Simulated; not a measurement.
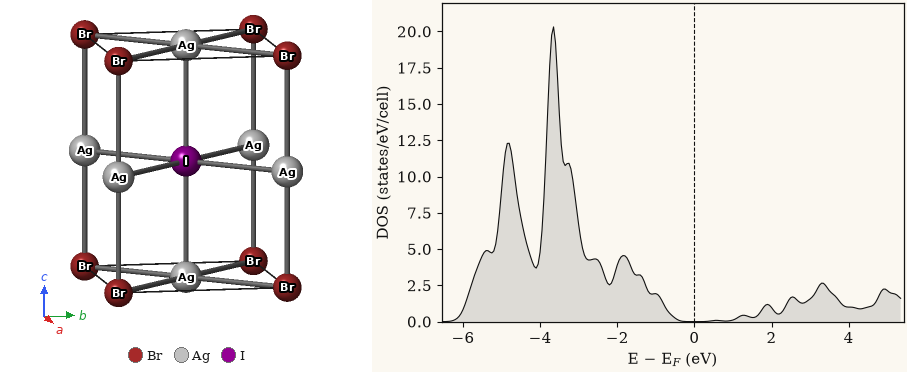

What does this figure show?

Density of states of Ag2IBr, space group P4/mmm, 4 atoms in the cell, uniaxial (z) strain −2.1%, beside the structure. Computed with an electronic-structure code: DFT, r2SCAN, plane waves, PAW, no spin polarisation, 6×6×4 k mesh, 500 eV cutoff. Energies are counted from the Fermi level, put mid-gap where there is a gap. The curve is built from the levels of the k mesh with Gaussians 0.3 eV wide, which also blur the band edges.

There is a gap; over the k points computed it is 1.10 eV (indirect; the smallest direct gap is 2.98 eV). Within the window shown, the tallest peak of the filled states lies 3.1 eV under the valence-band top, at about 20 states per eV and cell.

Spin-orbit coupling is left out, which matters for I.

Time and hardware: the r2SCAN single point behind this (4 atoms in its input) took 16 s (wall time) on 4 threads (processor not recorded). The program was a development build.
